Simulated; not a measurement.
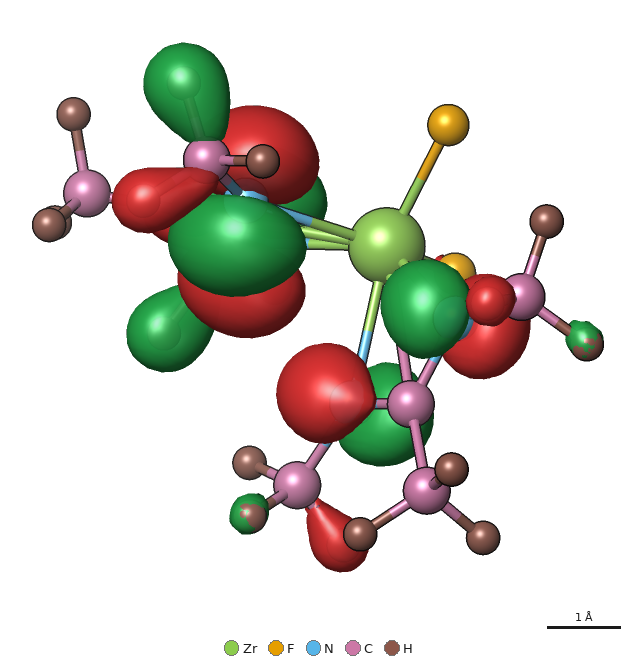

C8H18F2N4Zr. The HOMO at ±0.1 Å⁻³ᐟ² (green and red are the two phases), seen at an oblique angle.

Geometry: PBE-D4/def2-SVP; core potentials replace the inner electrons of Zr; not at a stationary point (largest force 0.8 eV/Å).

Theory: RKS PBE0-D4/def2-TZVP.

```yaml
atoms:
  - { symbol: Zr, position_ang: [0.9871, -0.0645, 1.1973] }
  - { symbol: F, position_ang: [0.7908, -0.7967, 2.9914] }
  - { symbol: F, position_ang: [2.8094, 0.6059, 1.2967] }
  - { symbol: N, position_ang: [-1.2161, 0.4535, 1.0985] }
  - { symbol: C, position_ang: [-2.5231, -0.0982, 1.3422] }
  - { symbol: C, position_ang: [-0.9985, 1.7488, 0.8375] }
  - { symbol: C, position_ang: [-2.1078, 2.7512, 0.6481] }
  - { symbol: N, position_ang: [0.3106, 2.0387, 0.7863] }
  - { symbol: C, position_ang: [0.8547, 3.3210, 0.4195] }
  - { symbol: H, position_ang: [-3.0033, 0.3089, 2.2646] }
  - { symbol: H, position_ang: [-2.4400, -1.1949, 1.4763] }
  - { symbol: H, position_ang: [-3.2340, 0.0768, 0.4992] }
  - { symbol: H, position_ang: [-2.5914, 2.9665, 1.6251] }
  - { symbol: H, position_ang: [-2.8959, 2.3425, -0.0162] }
  - { symbol: H, position_ang: [-1.7410, 3.7042, 0.2263] }
  - { symbol: H, position_ang: [1.9578, 3.2765, 0.5053] }
  - { symbol: H, position_ang: [0.5072, 4.1485, 1.0811] }
  - { symbol: H, position_ang: [0.6168, 3.6153, -0.6313] }
  - { symbol: N, position_ang: [0.9160, -2.1210, 0.3570] }
  - { symbol: C, position_ang: [0.8276, -3.4883, 0.8051] }
  - { symbol: C, position_ang: [0.9233, -1.7418, -0.9361] }
  - { symbol: C, position_ang: [0.9021, -2.7024, -2.0958] }
  - { symbol: N, position_ang: [0.9778, -0.4159, -1.0618] }
  - { symbol: C, position_ang: [1.0422, 0.2736, -2.3228] }
  - { symbol: H, position_ang: [-0.1090, -3.9966, 0.4729] }
  - { symbol: H, position_ang: [0.8309, -3.5023, 1.9122] }
  - { symbol: H, position_ang: [1.6843, -4.1146, 0.4627] }
  - { symbol: H, position_ang: [0.3568, -2.2755, -2.9593] }
  - { symbol: H, position_ang: [0.4426, -3.6691, -1.8194] }
  - { symbol: H, position_ang: [1.9412, -2.9066, -2.4313] }
  - { symbol: H, position_ang: [0.9811, 1.3651, -2.1445] }
  - { symbol: H, position_ang: [0.2057, 0.0069, -3.0126] }
  - { symbol: H, position_ang: [1.9942, 0.0846, -2.8744] }
```

> Where does this orbital lie, and at what energy?

By Hirshfeld shares it lies mainly on N4 (about 25 %), N8 (about 20 %), N23 (about 10 %) and N19 (about 10 %). Its energy is −6.07 eV.

The PBE0-D4/def2-TZVP single point behind this (33 atoms in its input) took 5.5 s on one NVIDIA H100 GPU, with 2 threads of AMD EPYC 7R13. The command was `dft run in.yaml --threads 2 --pin off --events-out ev --progress --plain --max-ram 22528MiB --backend cuda --devices 0, --max-vram 18GiB`. The host and GPU were shared with other jobs. The program was a development build.
